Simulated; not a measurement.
# Zn$_{33}$Se$_{32}$: geometry relaxation (part 1 of 2)

The run: geometry relaxation of Zn$_{33}$Se$_{32}$ (defect cell, 65 atoms in the cell). Method and program: DFT, PBEsol, PAW, plane waves.

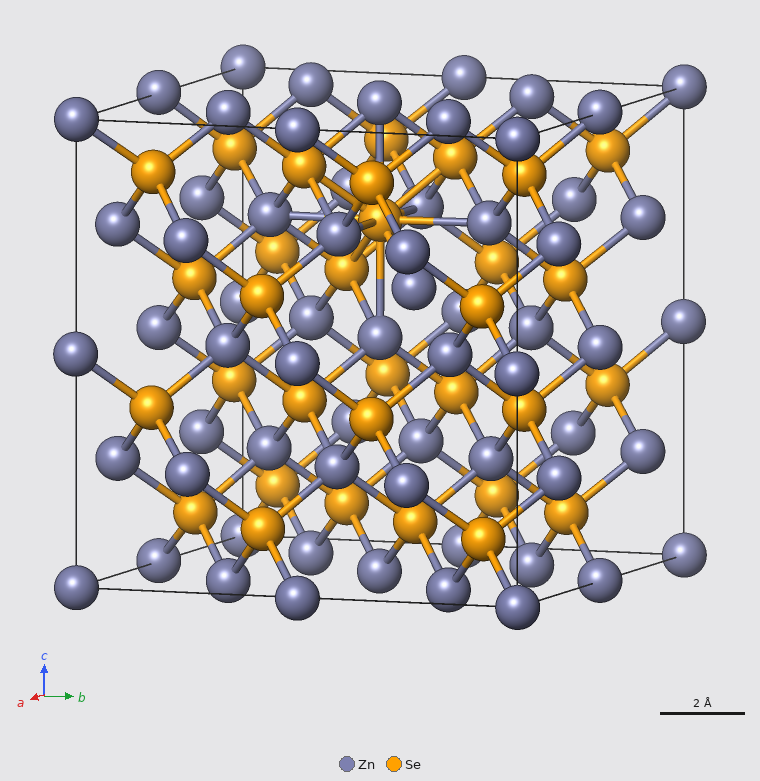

Figure 1. The starting structure (ball-and-stick view of the cell of the calculation, seen slightly off an axis). An atom can appear more than once, as a periodic image.

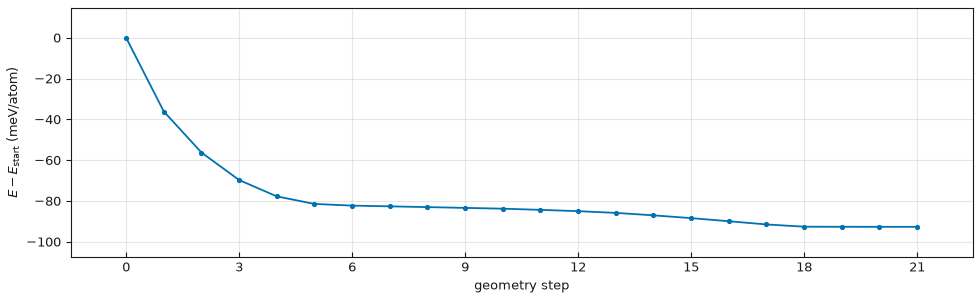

Figure 2. Progress of the relaxation, step by step (the first geometry is step 0 here and step 1 in the log).

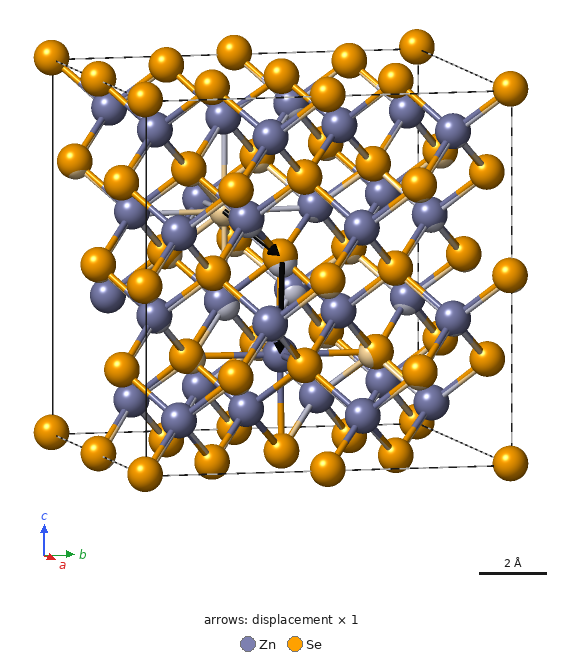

Figure 3. Start (faint) and end (solid) with the displacements as black arrows, at true length (ball-and-stick view of the cell of the calculation (origin shifted), seen slightly off an axis). Over 21 geometry steps the energy falls by 92.7 meV per atom. The largest force component goes from 4.5 to 0.0057 eV/Å. The atom that moves furthest is Zn9 (2.78 Å). By element the largest moves are Zn 2.78 Å, Se 2.31 Å. The lattice vectors keep their values. Among the contacts that change: Zn9–Se40 5.635 → 2.890 Å, Zn17–Se65 4.905 → 2.535 Å, Zn21–Se65 2.763 → 4.625 Å, Zn31–Se65 2.822 → 4.625 Å. New bonds form: Zn17–Se65 (4.91 → 2.53 Å). Bonds break: Se42–Se65 (2.42 → 4.01 Å), Se52–Se65 (2.40 → 3.90 Å), Se62–Se65 (2.44 → 3.90 Å), Zn21–Se65 (2.76 → 4.62 Å). Among the angles that change: Zn9–Se65–Zn25 53.1° → 123.6°, Zn9–Se65–Zn33 55.5° → 123.6°, Se42–Zn8–Se65 53.8° → 109.7°. (Atoms are counted from 1 in the order of the input.)

The input and output of the run follow.

Input file
```yaml
crystal:
  lattice:
    - [11.266746, 0.000000, 0.000000]
    - [0.000000, 11.266746, 0.000000]
    - [0.000000, 0.000000, 11.266746]
  atoms:
    - { symbol: Zn, position: [0.001242, 0.001424, 0.999889] }
    - { symbol: Zn, position: [0.000512, 0.999317, 0.498473] }
    - { symbol: Zn, position: [0.000416, 0.501924, 0.998452] }
    - { symbol: Zn, position: [0.001649, 0.502096, 0.499546] }
    - { symbol: Zn, position: [0.502604, 0.999549, 0.001816] }
    - { symbol: Zn, position: [0.500918, 0.999313, 0.499244] }
    - { symbol: Zn, position: [0.502583, 0.499724, 0.000767] }
    - { symbol: Zn, position: [0.501956, 0.500671, 0.499341] }
    - { symbol: Zn, position: [0.628235, 0.625328, 0.624943] }
    - { symbol: Zn, position: [0.249689, 0.248915, 0.000365] }
    - { symbol: Zn, position: [0.246988, 0.248822, 0.502241] }
    - { symbol: Zn, position: [0.252313, 0.750504, 0.996278] }
    - { symbol: Zn, position: [0.254365, 0.750041, 0.503028] }
    - { symbol: Zn, position: [0.746137, 0.249063, 0.996923] }
    - { symbol: Zn, position: [0.751373, 0.249891, 0.500070] }
    - { symbol: Zn, position: [0.749598, 0.749341, 0.998677] }
    - { symbol: Zn, position: [0.749439, 0.752929, 0.500900] }
    - { symbol: Zn, position: [0.250994, 0.001769, 0.249019] }
    - { symbol: Zn, position: [0.249589, 0.001655, 0.748475] }
    - { symbol: Zn, position: [0.250773, 0.499085, 0.250418] }
    - { symbol: Zn, position: [0.252547, 0.500376, 0.750589] }
    - { symbol: Zn, position: [0.753044, 0.001347, 0.248249] }
    - { symbol: Zn, position: [0.752974, 0.000764, 0.748283] }
    - { symbol: Zn, position: [0.749851, 0.497109, 0.250836] }
    - { symbol: Zn, position: [0.749061, 0.500718, 0.747618] }
    - { symbol: Zn, position: [0.998839, 0.251824, 0.252304] }
    - { symbol: Zn, position: [0.000324, 0.249096, 0.751591] }
    - { symbol: Zn, position: [0.997598, 0.748265, 0.249316] }
    - { symbol: Zn, position: [0.998689, 0.751008, 0.748321] }
    - { symbol: Zn, position: [0.500525, 0.249065, 0.252540] }
    - { symbol: Zn, position: [0.496400, 0.249768, 0.750637] }
    - { symbol: Zn, position: [0.500336, 0.751648, 0.251028] }
    - { symbol: Zn, position: [0.500907, 0.747833, 0.754394] }
    - { symbol: Se, position: [0.125646, 0.126539, 0.125711] }
    - { symbol: Se, position: [0.124632, 0.125778, 0.625005] }
    - { symbol: Se, position: [0.125961, 0.623709, 0.125526] }
    - { symbol: Se, position: [0.125537, 0.623762, 0.623534] }
    - { symbol: Se, position: [0.626030, 0.129237, 0.124366] }
    - { symbol: Se, position: [0.622535, 0.125808, 0.624192] }
    - { symbol: Se, position: [0.623527, 0.626465, 0.124866] }
    - { symbol: Se, position: [0.374030, 0.376927, 0.126407] }
    - { symbol: Se, position: [0.373699, 0.376805, 0.626429] }
    - { symbol: Se, position: [0.369507, 0.873260, 0.126276] }
    - { symbol: Se, position: [0.379050, 0.874371, 0.625416] }
    - { symbol: Se, position: [0.874925, 0.376296, 0.127262] }
    - { symbol: Se, position: [0.876028, 0.374490, 0.624481] }
    - { symbol: Se, position: [0.873444, 0.875351, 0.126319] }
    - { symbol: Se, position: [0.874563, 0.872682, 0.623056] }
    - { symbol: Se, position: [0.373083, 0.121469, 0.378183] }
    - { symbol: Se, position: [0.376986, 0.124152, 0.873334] }
    - { symbol: Se, position: [0.376565, 0.626527, 0.374094] }
    - { symbol: Se, position: [0.376951, 0.623939, 0.875144] }
    - { symbol: Se, position: [0.876428, 0.124389, 0.375531] }
    - { symbol: Se, position: [0.876244, 0.127968, 0.879086] }
    - { symbol: Se, position: [0.878014, 0.623426, 0.372342] }
    - { symbol: Se, position: [0.876230, 0.623684, 0.876890] }
    - { symbol: Se, position: [0.124626, 0.375464, 0.373297] }
    - { symbol: Se, position: [0.123699, 0.372298, 0.874746] }
    - { symbol: Se, position: [0.124891, 0.874145, 0.372336] }
    - { symbol: Se, position: [0.125310, 0.875163, 0.872792] }
    - { symbol: Se, position: [0.624771, 0.376155, 0.373867] }
    - { symbol: Se, position: [0.624641, 0.375013, 0.873704] }
    - { symbol: Se, position: [0.624671, 0.874057, 0.375030] }
    - { symbol: Se, position: [0.628151, 0.875797, 0.877315] }
    - { symbol: Se, position: [0.497740, 0.500205, 0.750571] }
  symmetry: { detect: false }
kpoints:
  mp_grid: { grid: [1, 1, 1], shift: [0.25, 0.25, 0.25] }
hamiltonian:
  xc: pbesol
scf:
  occupations: { method: fermi_dirac, width: 0.01 }
relax:
  f_tol: 0.03
  max_steps: 80
  escape_saddle: false
  adjacent_minimum: "off"
output:
  forces: true
  eigenvalues: true
  populations: true
```

Launched with:
```bash
dft run in.yaml --threads 4 --pin off --max-ram 42750MiB --runs-dir r --events-out ev --progress --plain --backend cuda --devices 0, --max-vram 37GiB
```

What the program printed
```
Pseudopotentials: kind: paw
Functional definition: PBEsol
  exchange = pbesol_x
  correlation = pbesol_c
Crystal: 65 atoms, lattice volume = 1430.196 Å³
Basis set: ecut = 420 eV, 28017 PW (Γ), exchange–correlation on 160×160×160 points (8 copies of the dense FFT grid, shifted against one another)
Bands: 545, of which v1, the nominal top of the filled ones, is band 454 counted from 1 (453 counted from 0)
Symmetry: 1 space group operations
k-points: 1
Non-local potential: Zn, projectors of the file, l = 0: 2, l = 1: 2, l = 2: 3, l = 3: 1
Non-local potential: Se, projectors of the file, l = 0: 2, l = 1: 2, l = 2: 3, l = 3: 1
PAW form: soft (Blöchl's): semilocal exchange-correlation on the pseudo side does not see the compensation charge
PAW frozen core: Zn, regenerated for the run's functional, and the local potential with it (the file was generated under x = pbe(κ = 0.804, μ = 0.2195149727645171), c = pbe(β = 0.06672455060314922))
PAW frozen core: Se, regenerated for the run's functional, and the local potential with it (the file was generated under x = pbe(κ = 0.804, μ = 0.2195149727645171), c = pbe(β = 0.06672455060314922))
PAW one-centre angular grid: Zn, 590 points (default); XC on 64 Gauss nodes
PAW one-centre angular grid: Se, 590 points (default); XC on 64 Gauss nodes
Initial density: superposition of atomic densities (neutral atoms: chi_scale 0, normalization atom), corrected by the library's trained network
Initial wavefunctions: pseudopotential atomic-orbital guess
Functional: x = pbesol(κ = 0.804, μ = 0.12345679012345678), c = pbesol(β = 0.046)
SCF iter   1: F=—  HF=-281878.854883 eV  |F-HF|=—  |Δ(HF+E_count)|=         —  Δρ=4.32e-3  dr2=3.30e-1  ethr=1.77e-3  ⟨swp⟩=6.0  Hψ=2145  notcnv=0
preconditioner: auto → Resta (q_TF=auto, 2.529 Å⁻¹)  ε∞=5.8  [insulator: Δε(μ)=0.738 eV  Ē_g=10.888 eV  σ=0.010 eV  W_gap=1.00  n_scr=388 (ndim 8)  ℏωp=23.8 eV  f_vac=0.110  D(μ)=0.00/eV (n_scr^D=0)  ε∞_Penn≈5.8]
SCF iter   2: F=—  HF=-281878.769925 eV  |F-HF|=—  |Δ(HF+E_count)|=   8.50e-2  Δρ=1.81e-3  dr2=7.74e-2  ethr=3.63e-5  ⟨swp⟩=2.0  Hψ=894  notcnv=0  defer=86
SCF iter   3: F=—  HF=-281878.759120 eV  |F-HF|=—  |Δ(HF+E_count)|=   1.08e-2  Δρ=1.30e-3  dr2=2.73e-2  ethr=8.52e-6  ⟨swp⟩=2.0  Hψ=758  notcnv=0  defer=86
SCF iter   4: F=—  HF=-281878.754624 eV  |F-HF|=—  |Δ(HF+E_count)|=   4.50e-3  Δρ=4.13e-4  dr2=3.28e-3  ethr=3.01e-6  ⟨swp⟩=2.0  Hψ=916  notcnv=0  defer=86
SCF iter   5: F=—  HF=-281878.754293 eV  |F-HF|=—  |Δ(HF+E_count)|=   3.31e-4  Δρ=2.25e-4  dr2=6.79e-4  ethr=3.61e-7  ⟨swp⟩=2.0  Hψ=758  notcnv=0  defer=86
SCF iter   6: F=—  HF=-281878.754587 eV  |F-HF|=—  |Δ(HF+E_count)|=   2.93e-4  Δρ=1.36e-4  dr2=2.97e-4  ethr=7.48e-8  ⟨swp⟩=2.0  Hψ=890  notcnv=0  defer=86
SCF iter   7: F=-281878.754614 eV  HF=-281878.754597 eV  |F-HF|=1.65e-5  |Δ(HF+E_count)|=   1.08e-5  Δρ=3.83e-5  dr2=2.00e-5  ethr=2.48e-9  ⟨swp⟩=8.0  Hψ=3074  notcnv=0
SCF 1 converged in 7 iterations: F = -281878.754614 eV  dr2 = 2.00e-5
  greatest PAW one-centre occupation: 1.000 electrons in one spin orbital (limit 2), on the Se atom at site 64 (counted from 0), in its partial waves of l = 2
relax step   1: F+E_penalty+E_count = -281878.75461375 eV  Δ(F+E_penalty+E_count) = +0.000e0 eV  max|allowed force component| = 4.496e0 eV/Å  Δτ_max = 0.0000 Å  (7 SCF iters, dr2 threshold 2.25e-5 eV, accepted)
Initial density: handed on by an earlier stage of this run
Initial wavefunctions: those handed on with the density
iter 1 solved again at ethr=6.64e-5 eV; its pass at ethr=3.10e-3 eV (dr2=6.03e-1 eV) is discarded
SCF iter   1: F=—  HF=-281881.231557 eV  |F-HF|=—  |Δ(HF+E_count)|=         —  Δρ=4.31e-3  dr2=6.00e-1  ethr=6.64e-5  ⟨swp⟩=1.0  Hψ=1773  notcnv=0  defer=86
preconditioner: auto → Resta (q_TF=auto, 2.529 Å⁻¹)  ε∞=5.7  [insulator: Δε(μ)=1.280 eV  Ē_g=10.928 eV  σ=0.010 eV  W_gap=1.00  n_scr=388 (ndim 8)  ℏωp=23.8 eV  f_vac=0.101  D(μ)=0.00/eV (n_scr^D=0)  ε∞_Penn≈5.7]
SCF iter   2: F=—  HF=-281881.121777 eV  |F-HF|=—  |Δ(HF+E_count)|=   1.10e-1  Δρ=1.91e-3  dr2=6.05e-2  ethr=6.60e-5  ⟨swp⟩=3.0  Hψ=923  notcnv=0  defer=86
SCF iter   3: F=—  HF=-281881.107330 eV  |F-HF|=—  |Δ(HF+E_count)|=   1.44e-2  Δρ=8.32e-4  dr2=1.44e-2  ethr=6.67e-6  ⟨swp⟩=3.0  Hψ=1091  notcnv=0  defer=86
SCF iter   4: F=—  HF=-281881.105039 eV  |F-HF|=—  |Δ(HF+E_count)|=   2.29e-3  Δρ=4.08e-4  dr2=2.60e-3  ethr=1.58e-6  ⟨swp⟩=3.0  Hψ=923  notcnv=0  defer=86
SCF iter   5: F=—  HF=-281881.104753 eV  |F-HF|=—  |Δ(HF+E_count)|=   2.86e-4  Δρ=1.74e-4  dr2=5.97e-4  ethr=2.86e-7  ⟨swp⟩=2.0  Hψ=918  notcnv=0  defer=86
SCF iter   6: F=-281881.104646 eV  HF=-281881.104684 eV  |F-HF|=3.76e-5  |Δ(HF+E_count)|=   6.95e-5  Δρ=6.32e-5  dr2=9.87e-5  ethr=1.10e-8  ⟨swp⟩=8.0  Hψ=3008  notcnv=0
SCF 2 converged in 6 iterations: F = -281881.104646 eV  dr2 = 9.87e-5
relax step   2: F+E_penalty+E_count = -281881.10464611 eV  Δ(F+E_penalty+E_count) = -2.350e0 eV  max|allowed force component| = 3.110e0 eV/Å  Δτ_max = 0.1949 Å  (6 SCF iters, dr2 threshold 1.00e-4 eV, accepted)
SCF iter   1: F=—  HF=-281882.509791 eV  |F-HF|=—  |Δ(HF+E_count)|=         —  Δρ=3.79e-3  dr2=3.69e-1  ethr=5.77e-4  ⟨swp⟩=6.0  Hψ=1132  notcnv=0  defer=70
preconditioner: auto → Resta (q_TF=auto, 2.529 Å⁻¹)  ε∞=5.7  [insulator: Δε(μ)=1.557 eV  Ē_g=10.940 eV  σ=0.010 eV  W_gap=1.00  n_scr=388 (ndim 8)  ℏωp=23.8 eV  f_vac=0.100  D(μ)=0.00/eV (n_scr^D=0)  ε∞_Penn≈5.7]
SCF iter   2: F=—  HF=-281882.425015 eV  |F-HF|=—  |Δ(HF+E_count)|=   8.48e-2  Δρ=1.75e-3  dr2=5.53e-2  ethr=4.07e-5  ⟨swp⟩=3.0  Hψ=1087  notcnv=0  defer=87
relax step   3: F+E_penalty+E_count = -281882.41133297 eV  Δ(F+E_penalty+E_count) = -1.307e0 eV  max|allowed force component| = 1.401e0 eV/Å  Δτ_max = 0.1949 Å  (6 SCF iters, dr2 threshold 1.00e-4 eV, accepted)
preconditioner: auto → Resta (q_TF=auto, 2.529 Å⁻¹)  ε∞=5.7  [insulator: Δε(μ)=1.746 eV  Ē_g=10.951 eV  σ=0.010 eV  W_gap=1.00  n_scr=388 (ndim 8)  ℏωp=23.8 eV  f_vac=0.100  D(μ)=0.00/eV (n_scr^D=0)  ε∞_Penn≈5.7]
relax step   4: F+E_penalty+E_count = -281883.28736788 eV  Δ(F+E_penalty+E_count) = -8.760e-1 eV  max|allowed force component| = 8.144e-1 eV/Å  Δτ_max = 0.1949 Å  (6 SCF iters, dr2 threshold 1.00e-4 eV, accepted)
preconditioner: auto → Resta (q_TF=auto, 2.529 Å⁻¹)  ε∞=5.7  [insulator: Δε(μ)=1.681 eV  Ē_g=10.958 eV  σ=0.010 eV  W_gap=1.00  n_scr=388 (ndim 8)  ℏωp=23.8 eV  f_vac=0.099  D(μ)=0.00/eV (n_scr^D=0)  ε∞_Penn≈5.7]
relax step   5: F+E_penalty+E_count = -281883.80851095 eV  Δ(F+E_penalty+E_count) = -5.211e-1 eV  max|allowed force component| = 3.596e-1 eV/Å  Δτ_max = 0.1996 Å  (6 SCF iters, dr2 threshold 1.00e-4 eV, accepted)
preconditioner: auto → Resta (q_TF=auto, 2.529 Å⁻¹)  ε∞=5.7  [insulator: Δε(μ)=1.470 eV  Ē_g=10.960 eV  σ=0.010 eV  W_gap=1.00  n_scr=388 (ndim 8)  ℏωp=23.8 eV  f_vac=0.098  D(μ)=0.00/eV (n_scr^D=0)  ε∞_Penn≈5.7]
relax step   6: F+E_penalty+E_count = -281884.04871544 eV  Δ(F+E_penalty+E_count) = -2.402e-1 eV  max|allowed force component| = 3.048e-1 eV/Å  Δτ_max = 0.2000 Å  (7 SCF iters, dr2 threshold 2.52e-5 eV, accepted)
preconditioner: auto → Resta (q_TF=auto, 2.529 Å⁻¹)  ε∞=5.7  [insulator: Δε(μ)=1.387 eV  Ē_g=10.955 eV  σ=0.010 eV  W_gap=1.00  n_scr=388 (ndim 8)  ℏωp=23.8 eV  f_vac=0.098  D(μ)=0.00/eV (n_scr^D=0)  ε∞_Penn≈5.7]
relax step   7: F+E_penalty+E_count = -281884.10221133 eV  Δ(F+E_penalty+E_count) = -5.350e-2 eV  max|allowed force component| = 8.284e-2 eV/Å  Δτ_max = 0.2000 Å  (6 SCF iters, dr2 threshold 1.81e-5 eV, accepted)
preconditioner: auto → Resta (q_TF=auto, 2.529 Å⁻¹)  ε∞=5.7  [insulator: Δε(μ)=1.347 eV  Ē_g=10.953 eV  σ=0.010 eV  W_gap=1.00  n_scr=388 (ndim 8)  ℏωp=23.8 eV  f_vac=0.098  D(μ)=0.00/eV (n_scr^D=0)  ε∞_Penn≈5.7]
relax step   8: F+E_penalty+E_count = -281884.12578751 eV  Δ(F+E_penalty+E_count) = -2.358e-2 eV  max|allowed force component| = 5.453e-2 eV/Å  Δτ_max = 0.2000 Å  (9 SCF iters, accepted)
preconditioner: auto → Resta (q_TF=auto, 2.529 Å⁻¹)  ε∞=5.7  [insulator: Δε(μ)=1.298 eV  Ē_g=10.953 eV  σ=0.010 eV  W_gap=1.00  n_scr=388 (ndim 8)  ℏωp=23.8 eV  f_vac=0.098  D(μ)=0.00/eV (n_scr^D=0)  ε∞_Penn≈5.7]
relax step   9: F+E_penalty+E_count = -281884.14997992 eV  Δ(F+E_penalty+E_count) = -2.419e-2 eV  max|allowed force component| = 7.944e-2 eV/Å  Δτ_max = 0.1985 Å  (9 SCF iters, accepted)
preconditioner: auto → Resta (q_TF=auto, 2.529 Å⁻¹)  ε∞=5.7  [insulator: Δε(μ)=1.231 eV  Ē_g=10.952 eV  σ=0.010 eV  W_gap=1.00  n_scr=388 (ndim 8)  ℏωp=23.8 eV  f_vac=0.098  D(μ)=0.00/eV (n_scr^D=0)  ε∞_Penn≈5.7]
relax step  10: F+E_penalty+E_count = -281884.17498268 eV  Δ(F+E_penalty+E_count) = -2.500e-2 eV  max|allowed force component| = 9.244e-2 eV/Å  Δτ_max = 0.1990 Å  (7 SCF iters, dr2 threshold 2.73e-6 eV, accepted)
preconditioner: auto → Resta (q_TF=auto, 2.529 Å⁻¹)  ε∞=5.7  [insulator: Δε(μ)=1.169 eV  Ē_g=10.951 eV  σ=0.010 eV  W_gap=1.00  n_scr=388 (ndim 8)  ℏωp=23.8 eV  f_vac=0.098  D(μ)=0.00/eV (n_scr^D=0)  ε∞_Penn≈5.7]
relax step  11: F+E_penalty+E_count = -281884.20044507 eV  Δ(F+E_penalty+E_count) = -2.546e-2 eV  max|allowed force component| = 1.067e-1 eV/Å  Δτ_max = 0.1901 Å  (7 SCF iters, dr2 threshold 8.54e-6 eV, accepted)
preconditioner: auto → Resta (q_TF=auto, 2.529 Å⁻¹)  ε∞=5.7  [insulator: Δε(μ)=1.111 eV  Ē_g=10.950 eV  σ=0.010 eV  W_gap=1.00  n_scr=388 (ndim 8)  ℏωp=23.8 eV  f_vac=0.098  D(μ)=0.00/eV (n_scr^D=0)  ε∞_Penn≈5.7]
relax step  12: F+E_penalty+E_count = -281884.23742630 eV  Δ(F+E_penalty+E_count) = -3.698e-2 eV  max|allowed force component| = 1.051e-1 eV/Å  Δτ_max = 0.1956 Å  (6 SCF iters, dr2 threshold 1.14e-5 eV, accepted)
preconditioner: auto → Resta (q_TF=auto, 2.529 Å⁻¹)  ε∞=5.7  [insulator: Δε(μ)=1.049 eV  Ē_g=10.950 eV  σ=0.010 eV  W_gap=1.00  n_scr=388 (ndim 8)  ℏωp=23.8 eV  f_vac=0.099  D(μ)=0.00/eV (n_scr^D=0)  ε∞_Penn≈5.7]
relax step  13: F+E_penalty+E_count = -281884.27939128 eV  Δ(F+E_penalty+E_count) = -4.196e-2 eV  max|allowed force component| = 1.140e-1 eV/Å  Δτ_max = 0.1952 Å  (7 SCF iters, dr2 threshold 1.07e-5 eV, accepted)
preconditioner: auto → Resta (q_TF=auto, 2.529 Å⁻¹)  ε∞=5.7  [insulator: Δε(μ)=1.003 eV  Ē_g=10.950 eV  σ=0.010 eV  W_gap=1.00  n_scr=388 (ndim 8)  ℏωp=23.8 eV  f_vac=0.099  D(μ)=0.00/eV (n_scr^D=0)  ε∞_Penn≈5.7]
relax step  14: F+E_penalty+E_count = -281884.33390400 eV  Δ(F+E_penalty+E_count) = -5.451e-2 eV  max|allowed force component| = 1.506e-1 eV/Å  Δτ_max = 0.1953 Å  (7 SCF iters, dr2 threshold 1.26e-5 eV, accepted)
preconditioner: auto → Resta (q_TF=auto, 2.529 Å⁻¹)  ε∞=5.7  [insulator: Δε(μ)=0.980 eV  Ē_g=10.951 eV  σ=0.010 eV  W_gap=1.00  n_scr=388 (ndim 8)  ℏωp=23.8 eV  f_vac=0.099  D(μ)=0.00/eV (n_scr^D=0)  ε∞_Penn≈5.7]
relax step  15: F+E_penalty+E_count = -281884.41194845 eV  Δ(F+E_penalty+E_count) = -7.804e-2 eV  max|allowed force component| = 1.335e-1 eV/Å  Δτ_max = 0.1949 Å  (6 SCF iters, dr2 threshold 2.27e-5 eV, accepted)
preconditioner: auto → Resta (q_TF=auto, 2.529 Å⁻¹)  ε∞=5.7  [insulator: Δε(μ)=0.973 eV  Ē_g=10.952 eV  σ=0.010 eV  W_gap=1.00  n_scr=388 (ndim 8)  ℏωp=23.8 eV  f_vac=0.100  D(μ)=0.00/eV (n_scr^D=0)  ε∞_Penn≈5.7]
relax step  16: F+E_penalty+E_count = -281884.50095686 eV  Δ(F+E_penalty+E_count) = -8.901e-2 eV  max|allowed force component| = 1.628e-1 eV/Å  Δτ_max = 0.1950 Å  (7 SCF iters, dr2 threshold 1.40e-5 eV, accepted)
preconditioner: auto → Resta (q_TF=auto, 2.529 Å⁻¹)  ε∞=5.7  [insulator: Δε(μ)=0.980 eV  Ē_g=10.954 eV  σ=0.010 eV  W_gap=1.00  n_scr=388 (ndim 8)  ℏωp=23.8 eV  f_vac=0.100  D(μ)=0.00/eV (n_scr^D=0)  ε∞_Penn≈5.7]
relax step  17: F+E_penalty+E_count = -281884.59985276 eV  Δ(F+E_penalty+E_count) = -9.890e-2 eV  max|allowed force component| = 1.456e-1 eV/Å  Δτ_max = 0.1952 Å  (7 SCF iters, dr2 threshold 2.08e-5 eV, accepted)
preconditioner: auto → Resta (q_TF=auto, 2.529 Å⁻¹)  ε∞=5.7  [insulator: Δε(μ)=0.946 eV  Ē_g=10.957 eV  σ=0.010 eV  W_gap=1.00  n_scr=388 (ndim 8)  ℏωp=23.8 eV  f_vac=0.100  D(μ)=0.00/eV (n_scr^D=0)  ε∞_Penn≈5.7]
```

Timing: the PBEsol relaxation behind this (65 atoms in its input) took 39 s of wall time on one NVIDIA H100 GPU, with 4 threads of AMD EPYC 7R13. The host was shared, and the program was a development build.
